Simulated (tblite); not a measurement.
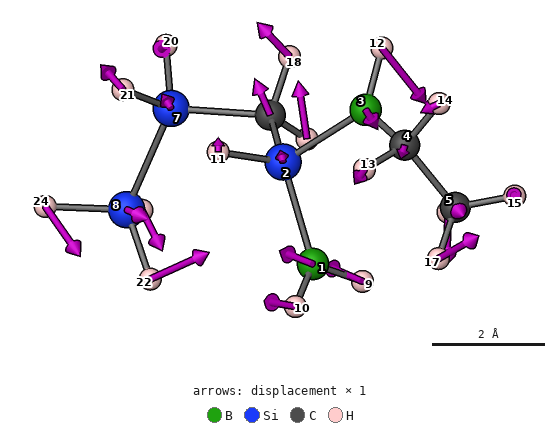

A relaxation of C3H16B2Si3. The starting structure is drawn; purple arrows show the displacements, at their true length. The two geometries are superimposed by the best rigid fit.

A ball-and-stick model, seen from a free direction.

All numbers below come from tblite 0.8.0, GFN2-xTB geometry optimisation, gas phase. 

### Describe the change and its energy.

After 186 geometry steps the energy has fallen by 18.5 kcal/mol. The atom that moves furthest after the best rigid fit is an H atom (1.43 Å). Largest moves by element: H 1.43 Å, B 1.00 Å, C 0.75 Å, Si 0.61 Å. Among the contacts that change: B–H 3.729 → 1.505 Å, B–Si 4.575 → 2.989 Å, Si–Si 2.211 → 2.314 Å, H–Si 1.477 → 1.547 Å. Among the angles between lasting bonds that change: Si–Si–H 107.1° → 119.8°, C–Si–H 111.8° → 100.6°, Si–Si–H 113.3° → 102.5°. Among other motions, groups turn about C–C by about 55°, B–C by about 45°, B–Si by about 45°.

Run time: the GFN2-xTB geometry optimisation behind this (24 atoms in its input) took 3.9 s (wall time) on one thread of Arm Neoverse N1, with a peak memory of 0.19 GiB. The host was shared, so the time is rough.
